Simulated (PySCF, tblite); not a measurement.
# C9H13N: diradical character

Aim: compute the diradical character of C9H13N (`Cc1ccc(N(C)C)cc1`).

Computed with tblite 0.8.0 and PySCF 2.14.0 and routines of our own; the level stands in each step. Atoms count from 0.

### Step 1. The system as given

23 atoms, charge 0, high-spin multiplicity 1; geometry from: distance geometry.

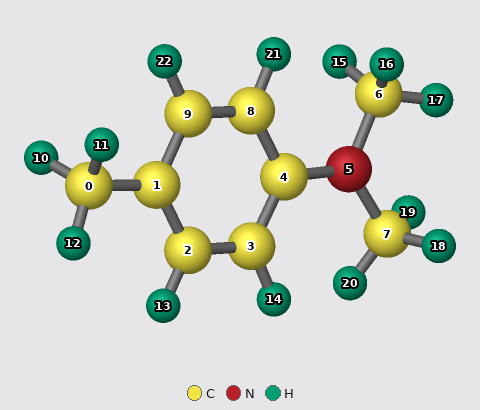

The starting geometry (carbon yellow, nitrogen red, hydrogen teal).

### Step 2. Optimising the geometry with GFN2-xTB, multiplicity 1

The job: settings as JSON, then the geometry in Å.

```
{"job": {"kind": "relax", "method": "GFN2-xTB"}, "charge": 0, "multiplicity": 1}
C      3.744000    -0.051200     0.204200
C      2.259700    -0.088100     0.169000
C      1.527500    -1.093400     0.748800
C      0.138700    -1.078100     0.685600
C     -0.535700    -0.060000     0.043500
N     -1.953300     0.004400    -0.050400
C     -2.563500     1.113400    -0.745000
C     -2.838500    -0.993200     0.518900
C      0.228200     0.955400    -0.541200
C      1.603400     0.957100    -0.488800
H      4.015100     0.835300     0.844000
H      4.069100     0.241400    -0.815700
H      4.191900    -0.980200     0.574500
H      2.038700    -1.906500     1.260600
H     -0.387400    -1.894000     1.158800
H     -2.482700     2.058000    -0.142300
H     -2.073300     1.196600    -1.729200
H     -3.635700     0.872400    -0.922700
H     -3.125600    -1.674300    -0.328100
H     -3.754600    -0.435600     0.833300
H     -2.384600    -1.525200     1.351300
H     -0.236900     1.785400    -1.061400
H      2.155300     1.760500    -0.953500
```

On the command line:

```bash
$ OMP_NUM_THREADS=1 python exch_run.py task.json out
```

This one command runs all jobs of the session in turn.

What it wrote:

```text
step      E/eV     max force
  0    -783.62406    2.966
  1    -783.87143    1.538
  2    -783.94910    0.562
  3    -784.00542    0.427
  4    -784.02406    0.296
  5    -784.03390    0.206
  6    -784.04131    0.194
  7    -784.04807    0.231
  8    -784.05234    0.143
  9    -784.05563    0.153
 10    -784.05898    0.129
 11    -784.06273    0.153
 12    -784.06609    0.144
 13    -784.06847    0.100
 14    -784.07035    0.097
 15    -784.07260    0.120
 16    -784.07561    0.144
 17    -784.07865    0.157
 18    -784.08095    0.142
 19    -784.08267    0.113
 20    -784.08446    0.115
 21    -784.08654    0.130
 22    -784.08833    0.115
 23    -784.08942    0.073
 24    -784.09012    0.068
 25    -784.09076    0.063
 26    -784.09143    0.069
 27    -784.09208    0.066
 28    -784.09266    0.055
 29    -784.09320    0.052
 30    -784.09382    0.064
 31    -784.09466    0.066
 32    -784.09588    0.081
 33    -784.09752    0.101
 34    -784.09938    0.089
 35    -784.10118    0.081
 36    -784.10268    0.072
 37    -784.10396    0.073
 38    -784.10520    0.083
 39    -784.10642    0.104
 40    -784.10764    0.095
 41    -784.10896    0.070
 42    -784.11027    0.069
 43    -784.11131    0.066
 44    -784.11205    0.077
 45    -784.11282    0.090
 46    -784.11379    0.085
 47    -784.11568    0.059
 48    -784.11625    0.053
 49    -784.11680    0.044
 50    -784.11714    0.035
 51    -784.11745    0.032
 52    -784.11763    0.030
 53    -784.11777    0.026
 54    -784.11793    0.031
 55    -784.11813    0.034
 56    -784.11833    0.029
 57    -784.11849    0.022
 58    -784.11861    0.019
```

Relaxation path: (not every step is listed)

```tsv
step	energy from step 0 (eV)	largest force (eV/Å)
0	0.0000	2.9663
1	-0.2474	1.5385
2	-0.3250	0.5616
3	-0.3814	0.4269
4	-0.4000	0.2957
5	-0.4098	0.2064
6	-0.4172	0.1941
7	-0.4240	0.2308
8	-0.4283	0.1434
12	-0.4420	0.1440
16	-0.4515	0.1436
20	-0.4604	0.1147
24	-0.4661	0.0681
28	-0.4686	0.0548
32	-0.4718	0.0805
36	-0.4786	0.0721
40	-0.4836	0.0952
44	-0.4880	0.0772
48	-0.4922	0.0526
52	-0.4936	0.0296
53	-0.4937	0.0257
54	-0.4939	0.0309
55	-0.4941	0.0341
56	-0.4943	0.0293
57	-0.4944	0.0225
58	-0.4946	0.0191
```

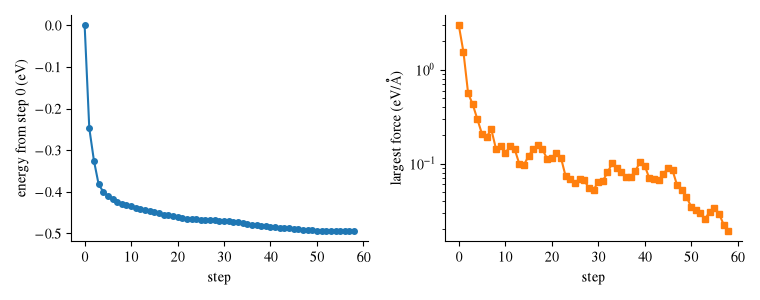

Energy and force, step by step.

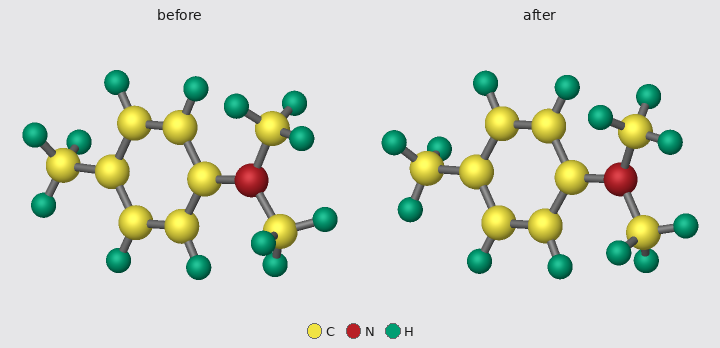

Before and after, at one scale.

Distances of close pairs at the start and the end, largest changes first:

```tsv
bond	before (Å)	after (Å)	change (Å)
C4–N5	1.422	1.382	-0.040
C0–H10	1.126	1.091	-0.036
C6–H15	1.123	1.093	-0.031
C7–H19	1.118	1.090	-0.028
C6–H17	1.113	1.088	-0.026
C7–H18	1.124	1.099	-0.026
C0–H11	1.110	1.090	-0.020
C3–C4	1.380	1.399	+0.019
```

The final coordinates are the input of the step that follows.

### Step 3. Optimising the geometry at PBE0-D3(BJ)/def2-SVP, multiplicity 1

The job: settings as JSON, then the geometry in Å.

```
{"job": {"kind": "geom", "xc": "PBE0", "basis": "def2-SVP", "d3": "d3bj", "grid": 1, "mult": 1}, "charge": 0, "multiplicity": 1}
C      3.747864    -0.075966     0.213709
C      2.250062    -0.055637     0.138657
C      1.478149    -1.103329     0.616278
C      0.097494    -1.064071     0.576670
C     -0.579107     0.047376     0.063647
N     -1.956979     0.147353     0.091380
C     -2.606481     1.052955    -0.828461
C     -2.752930    -0.946389     0.589451
C      0.205469     1.092725    -0.441955
C      1.582430     1.035682    -0.403041
H      4.102573     0.710507     0.881235
H      4.186658     0.098808    -0.768268
H      4.105699    -1.031440     0.590144
H      1.962748    -1.977230     1.029318
H     -0.446602    -1.918130     0.946133
H     -2.420410     2.091543    -0.544580
H     -2.261120     0.906227    -1.858491
H     -3.681012     0.887670    -0.799754
H     -2.774764    -1.805532    -0.094864
H     -3.774379    -0.598967     0.741136
H     -2.369913    -1.276356     1.555037
H     -0.257640     1.970431    -0.861776
H      2.152486     1.865839    -0.797248
```

What it wrote:

```text
step   0  E = -404.77603324  max force = 0.011434
step   1  E = -404.77814337  max force = 0.003910
step   2  E = -404.77774138  max force = 0.007219
step   3  E = -404.77834360  max force = 0.003537
step   4  E = -404.77843352  max force = 0.003243
step   5  E = -404.77859460  max force = 0.002312
step   6  E = -404.77869618  max force = 0.001645
step   7  E = -404.77881387  max force = 0.001306
step   8  E = -404.77890638  max force = 0.001229
step   9  E = -404.77891434  max force = 0.001165
step  10  E = -404.77896837  max force = 0.000310
step  11  E = -404.77897421  max force = 0.000201
optimisation converged
```

Run time: 4.2 min. Hardware: 1 thread of Arm Neoverse V2, shared host; peak memory 1.1 GiB.

Step by step: (the energy doesn't fall at every step)

```tsv
step	energy from step 0 (eV)	largest force component (eV/Å)
0	0.0000	0.5880
1	-0.0574	0.2011
2	-0.0465	0.3712
3	-0.0629	0.1819
4	-0.0653	0.1668
5	-0.0697	0.1189
6	-0.0725	0.0846
7	-0.0757	0.0672
8	-0.0782	0.0632
9	-0.0784	0.0599
10	-0.0799	0.0159
11	-0.0800	0.0103
```

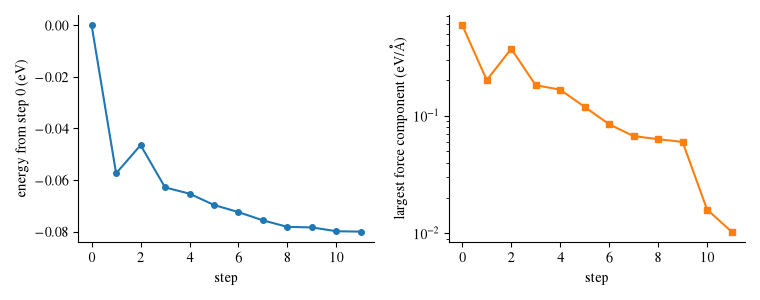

Energy and largest force along the relaxation.

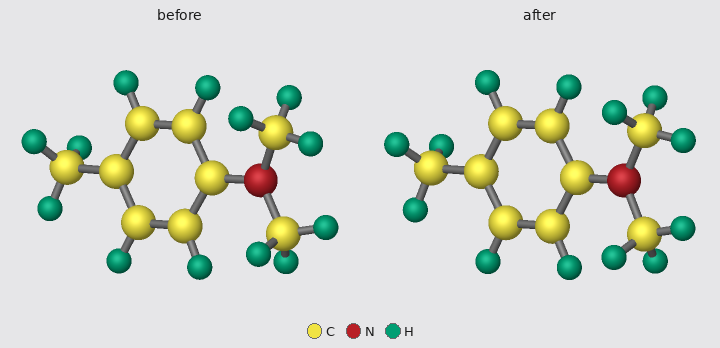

The geometry before (left) and after (right).

Close pairs (by a distance rule), those that changed most:

```tsv
bond	before (Å)	after (Å)	change (Å)
C7–H20	1.090	1.103	+0.014
C9–H22	1.081	1.094	+0.013
C2–H13	1.081	1.094	+0.013
C0–H11	1.090	1.102	+0.012
C8–H21	1.078	1.090	+0.012
C0–H12	1.088	1.100	+0.012
C6–H16	1.096	1.108	+0.012
C0–H10	1.091	1.103	+0.012
```

The final coordinates are the input of the step that follows.

```tsv
at the end point	value
point group (found at 0.08 Å tolerance)	C1
dipole moment (D)	n/a
```

### Step 4. Diradical character (C₉H₁₃N (triplet)): CASSCF and SC-NEVPT2/def2-SVP (2,2), geometry of multiplicity 1

The job: settings as JSON, then the geometry in Å.

```
{"job": {"kind": "cas", "basis": "def2-SVP", "active": "natural", "max": 6}, "charge": 0, "high_spin_multiplicity": 3}
C      3.763962    -0.097321     0.220278
C      2.264325    -0.057546     0.156117
C      1.472671    -1.071283     0.701058
C      0.082627    -1.035040     0.651853
C     -0.594556     0.045466     0.050467
N     -1.973022     0.104360     0.014076
C     -2.622264     1.149071    -0.728092
C     -2.743160    -1.020658     0.466888
C      0.203028     1.063270    -0.517137
C      1.589547     1.004803    -0.455717
H      4.164853     0.717682     0.845662
H      4.216398     0.011827    -0.778555
H      4.121099    -1.046099     0.646001
H      1.956226    -1.927880     1.180199
H     -0.476358    -1.862205     1.088516
H     -2.315976     2.148109    -0.374034
H     -2.415014     1.103848    -1.815834
H     -3.708218     1.073084    -0.588366
H     -2.571759    -1.934652    -0.135687
H     -3.811498    -0.775509     0.412402
H     -2.517499    -1.270127     1.517849
H     -0.261809     1.913387    -1.015958
H      2.166693     1.817483    -0.907631
```

Level: CASSCF and SC-NEVPT2/def2-SVP spin states, gas phase.

What it wrote:

```text
start orbitals: natural orbitals of the high-spin HF determinant (converged)
active space: 2 electrons in 2 orbitals, 36 closed; orbitals optimised for multiplicities 3 1
macro   0  E = -402.4465696372  dE =  0.000e+00  |g| = 2.055e-01
macro   1  E = -402.4502911677  dE = -3.722e-03  |g| = 9.541e-02
macro   2  E = -402.4515397008  dE = -1.249e-03  |g| = 2.595e-02
macro   3  E = -402.4517411491  dE = -2.014e-04  |g| = 1.268e-02
macro   4  E = -402.4517914598  dE = -5.031e-05  |g| = 7.738e-03
macro   5  E = -402.4518137309  dE = -2.227e-05  |g| = 3.890e-03
macro   6  E = -402.4518231087  dE = -9.378e-06  |g| = 2.728e-03
macro   7  E = -402.4518258834  dE = -2.775e-06  |g| = 1.504e-03
macro   8  E = -402.4518282882  dE = -2.405e-06  |g| = 1.453e-03
macro   9  E = -402.4518344858  dE = -6.198e-06  |g| = 4.030e-03
macro  10  E = -402.4518759014  dE = -4.142e-05  |g| = 1.768e-02
macro  11  E = -402.4503934677  step rejected
macro  12  E = -402.4519149549  dE = -3.905e-05  |g| = 4.620e-02
macro  13  E = -402.4519374492  dE = -2.249e-05  |g| = 3.836e-02
macro  14  E = -402.4519994147  dE = -6.197e-05  |g| = 4.008e-02
macro  15  E = -402.4520444353  dE = -4.502e-05  |g| = 8.276e-02
macro  16  E = -402.4533473392  dE = -1.303e-03  |g| = 3.628e-02
macro  17  E = -402.4538415115  dE = -4.942e-04  |g| = 2.443e-02
macro  18  E = -402.4540035544  dE = -1.620e-04  |g| = 1.405e-02
macro  19  E = -402.4543604688  dE = -3.569e-04  |g| = 2.906e-02
macro  20  E = -402.4549113623  dE = -5.509e-04  |g| = 5.007e-02
macro  21  E = -402.4552737098  dE = -3.623e-04  |g| = 4.627e-02
macro  22  E = -402.4556736708  dE = -4.000e-04  |g| = 1.750e-02
macro  23  E = -402.4557822196  dE = -1.085e-04  |g| = 8.165e-03
macro  24  E = -402.4558108553  dE = -2.864e-05  |g| = 7.348e-03
macro  25  E = -402.4558489504  dE = -3.810e-05  |g| = 5.234e-03
macro  26  E = -402.4558583976  dE = -9.447e-06  |g| = 3.498e-03
macro  27  E = -402.4558615701  dE = -3.172e-06  |g| = 1.366e-03
macro  28  E = -402.4558622070  dE = -6.369e-07  |g| = 8.730e-04
macro  29  E = -402.4558625142  dE = -3.072e-07  |g| = 5.831e-04
macro  30  E = -402.4558626014  dE = -8.715e-08  |g| = 2.902e-04
CASSCF converged, mean energy = -402.4558626014
2S+1 = 3  root 0  E(CAS) = -402.37979769  E(NEVPT2) = -403.75500925  occupations 1.000 1.000
2S+1 = 1  root 0  E(CAS) = -402.53192751  E(NEVPT2) = -403.91152219  occupations 1.947 0.053
2S+1 = 1  root 1  E(CAS) = -402.22815955  E(NEVPT2) = -403.73553814  occupations 1.196 0.804
2S+1 = 1  root 2  E(CAS) = -402.05040902  E(NEVPT2) = -403.66327540  occupations 1.953 0.047
D(spin-spin) = -0.0811 cm-1, E/D = 0.278
D(spin-orbit) = 0.0000 cm-1, D(total) = -0.0811 cm-1, E/D = 0.278
```

Run time: 48 s. Hardware: 1 thread of Arm Neoverse V2, shared host; peak memory 0.73 GiB.

From this job:

```tsv
quantity	value
low less high spin (NEVPT2)	-98.2 kcal/mol
diradical index y0	0.05
zero-field D	-0.081 cm⁻¹
```

Mulliken spin populations of the high-spin state:

C0 0.00; C1 0.18; C2 0.12; C3 0.72; C4 0.17; N5 0.06; C6 0.00; C7 0.00; C8 0.11; C9 0.60; H10 0.01; H11 0.01; H12 0.00; H13 0.00; H14 0.01; H15 0.00; H16 0.01; H17 0.00; H18 0.01; H19 0.00; H20 0.00; H21 0.00; H22 0.00

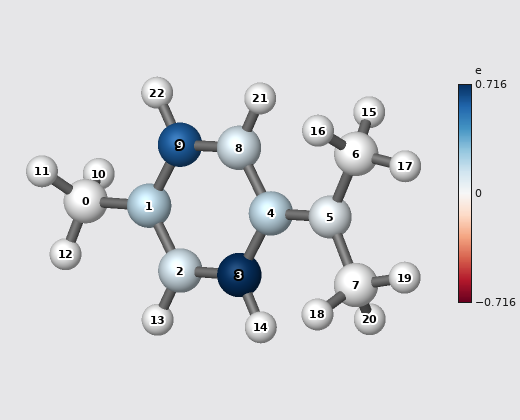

Mulliken spin populations of the high-spin state, as colours on the atoms.

The fields below are evaluated on a grid from the run's orbitals.

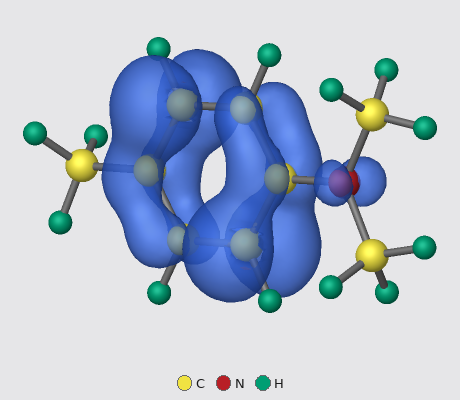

Spin density at ±0.03 e/Å³ (alpha excess blue, beta excess red).

### Step 5. Diradical character (C₉H₁₃N (triplet)): B3LYP/def2-SVP, geometry of multiplicity 1

The job, as its differences from that of step 4:

```diff
@@ -1,2 +1,2 @@
-{"job": {"kind": "cas", "basis": "def2-SVP", "active": "natural", "max": 6}, "charge": 0, "high_spin_multiplicity": 3}
+{"job": {"kind": "bs", "xc": "B3LYP", "basis": "def2-SVP", "rks": true, "grid": 1}, "charge": 0, "high_spin_multiplicity": 3}
 C      3.763962    -0.097321     0.220278
```

With the program's defaults for keys left out, this is: B3LYP/def2-SVP high-spin, broken-symmetry and restricted single points, gas phase.

What it wrote:

```text
high-spin state, multiplicity 3
final grid: 83880 points
cycle   1  E = -405.0949185868  dE = -4.447e-02  |g| = 1.243e-01  |ddm| = 1.517e+00
cycle   2  E = -405.0903147629  dE =  4.604e-03  |g| = 1.552e-01  |ddm| = 3.812e-01
cycle   3  E = -405.1030870200  dE = -1.277e-02  |g| = 3.274e-02  |ddm| = 2.343e-01
cycle   4  E = -405.1036232483  dE = -5.362e-04  |g| = 7.984e-03  |ddm| = 4.139e-02
cycle   5  E = -405.1037467031  dE = -1.235e-04  |g| = 5.117e-03  |ddm| = 4.177e-02
cycle   6  E = -405.1038557053  dE = -1.090e-04  |g| = 3.732e-03  |ddm| = 3.838e-02
cycle   7  E = -405.1039549030  dE = -9.920e-05  |g| = 3.735e-03  |ddm| = 3.580e-02
cycle   8  E = -405.1038807937  dE =  7.411e-05  |g| = 3.743e-03  |ddm| = 2.659e-02
cycle   9  E = -405.1034506614  dE =  4.301e-04  |g| = 3.470e-03  |ddm| = 1.922e-01
cycle  10  E = -405.1032723085  dE =  1.784e-04  |g| = 3.480e-03  |ddm| = 1.257e-01
cycle  11  E = -405.1031619615  dE =  1.103e-04  |g| = 4.526e-03  |ddm| = 1.224e-01
cycle  12  E = -405.1031938810  dE = -3.192e-05  |g| = 2.898e-03  |ddm| = 3.520e-02
cycle  13  E = -405.1031325305  dE =  6.135e-05  |g| = 4.640e-03  |ddm| = 9.363e-02
cycle  14  E = -405.1031365809  dE = -4.050e-06  |g| = 2.463e-03  |ddm| = 2.310e-02
cycle  15  E = -405.1031145580  dE =  2.202e-05  |g| = 3.928e-03  |ddm| = 5.978e-02
cycle  16  E = -405.1031168399  dE = -2.282e-06  |g| = 2.325e-03  |ddm| = 3.436e-02
cycle  17  E = -405.1031183838  dE = -1.544e-06  |g| = 5.710e-04  |ddm| = 4.507e-02
cycle  18  E = -405.1031178673  dE =  5.164e-07  |g| = 7.306e-04  |ddm| = 2.247e-02
cycle  19  E = -405.1031192944  dE = -1.427e-06  |g| = 3.262e-04  |ddm| = 3.194e-02
cycle  20  E = -405.1031195152  dE = -2.208e-07  |g| = 3.901e-04  |ddm| = 4.551e-03
cycle  21  E = -405.1031196239  dE = -1.087e-07  |g| = 9.661e-05  |ddm| = 9.997e-04
cycle  22  E = -405.1031195601  dE =  6.388e-08  |g| = 6.570e-05  |ddm| = 2.433e-03
cycle  23  E = -405.1031194962  dE =  6.390e-08  |g| = 5.844e-05  |ddm| = 2.529e-03
cycle  24  E = -405.1031194430  dE =  5.313e-08  |g| = 5.352e-05  |ddm| = 2.294e-03
cycle  25  E = -405.1031194051  dE =  3.795e-08  |g| = 3.633e-05  |ddm| = 1.727e-03
cycle  26  E = -405.1031192596  dE =  1.455e-07  |g| = 3.209e-05  |ddm| = 8.736e-03
cycle  27  E = -405.1031192064  dE =  5.317e-08  |g| = 2.419e-05  |ddm| = 5.475e-03
cycle  28  E = -405.1031191847  dE =  2.170e-08  |g| = 8.424e-06  |ddm| = 5.512e-03
cycle  29  E = -405.1031191844  dE =  3.799e-10  |g| = 5.432e-06  |ddm| = 9.458e-04
converged SCF energy = -405.1031191844

broken-symmetry state, M_S = 0, start: spins of the second site flipped
final grid: 83880 points
cycle   1  E = -405.2181640822  dE = -1.252e-01  |g| = 1.733e-01  |ddm| = 1.143e+00
cycle   2  E = -405.1984473367  dE =  1.972e-02  |g| = 2.924e-01  |ddm| = 5.947e-01
cycle   3  E = -405.2411347159  dE = -4.269e-02  |g| = 3.359e-02  |ddm| = 3.381e-01
cycle   4  E = -405.2420823670  dE = -9.477e-04  |g| = 2.150e-02  |ddm| = 6.827e-02
cycle   5  E = -405.2427074193  dE = -6.251e-04  |g| = 9.040e-03  |ddm| = 6.320e-02
cycle   6  E = -405.2428216541  dE = -1.142e-04  |g| = 5.684e-03  |ddm| = 2.867e-02
cycle   7  E = -405.2428553079  dE = -3.365e-05  |g| = 2.069e-03  |ddm| = 1.196e-02
cycle   8  E = -405.2428649768  dE = -9.669e-06  |g| = 1.125e-03  |ddm| = 6.674e-03
cycle   9  E = -405.2428684961  dE = -3.519e-06  |g| = 7.662e-04  |ddm| = 4.601e-03
cycle  10  E = -405.2428696155  dE = -1.119e-06  |g| = 3.850e-04  |ddm| = 2.976e-03
cycle  11  E = -405.2428697175  dE = -1.020e-07  |g| = 3.465e-04  |ddm| = 1.075e-03
cycle  12  E = -405.2428698298  dE = -1.123e-07  |g| = 6.561e-05  |ddm| = 8.709e-04
cycle  13  E = -405.2428698341  dE = -4.294e-09  |g| = 3.711e-05  |ddm| = 1.740e-04
converged SCF energy = -405.2428698341

<S^2> high spin = 2.0097, broken symmetry = 0.0000
E(HS) - E(BS) = 30671.72 cm-1
J_noodleman = -30671.72 cm-1
J_unprojected = -15335.86 cm-1
J_yamaguchi = -15261.65 cm-1

restricted closed-shell singlet
final grid: 83880 points
cycle   1  E = -405.1900845868  dE =  3.416e-02  |g| = 4.624e-01  |ddm| = 8.688e-01
cycle   2  E = -405.0776965747  dE =  1.124e-01  |g| = 8.285e-01  |ddm| = 1.352e+00
cycle   3  E = -405.2416554271  dE = -1.640e-01  |g| = 6.767e-02  |ddm| = 8.683e-01
cycle   4  E = -405.2426255749  dE = -9.701e-04  |g| = 2.894e-02  |ddm| = 1.058e-01
cycle   5  E = -405.2428558819  dE = -2.303e-04  |g| = 7.194e-03  |ddm| = 4.306e-02
cycle   6  E = -405.2428693327  dE = -1.345e-05  |g| = 1.374e-03  |ddm| = 8.444e-03
cycle   7  E = -405.2428697752  dE = -4.426e-07  |g| = 4.605e-04  |ddm| = 2.197e-03
cycle   8  E = -405.2428698268  dE = -5.154e-08  |g| = 1.702e-04  |ddm| = 7.280e-04
cycle   9  E = -405.2428698342  dE = -7.415e-09  |g| = 6.046e-05  |ddm| = 2.727e-04
converged SCF energy = -405.2428698342
```

Run time: 84 s. Hardware: 1 thread of Arm Neoverse V2, shared host; peak memory 0.9 GiB.

The broken-symmetry state collapsed to a closed shell, so its J has no meaning.

Key values:

```tsv
quantity	value
closed shell less high spin	-87.7 kcal/mol
```

(Part 1 of 2 ends here.)
